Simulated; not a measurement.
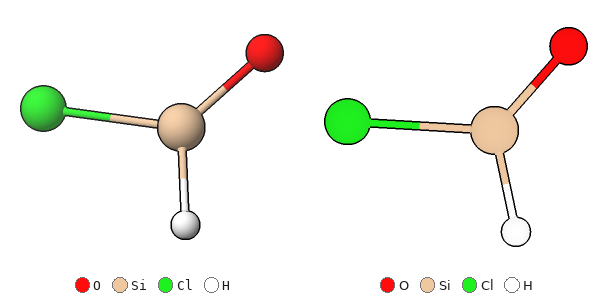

Both panels show the same species.

The computed structure is the end point of a PBE-D4/def2-SVP optimisation. No frequency run is at hand to confirm it as a minimum.

Which formula does it have?

Answer. ClHOSi, 4 atoms: 1 chlorine, 1 hydrogen, 1 oxygen and 1 silicon.

How many sets of symmetry-equivalent atoms are there?

Answer. 4: 1 O, 1 Si, 1 Cl, 1 H.

Cost: the run behind this (4 atoms in its input) took 6 s of wall time on 2 threads of Arm Neoverse V1. The host was shared with other jobs. The program was a development build.
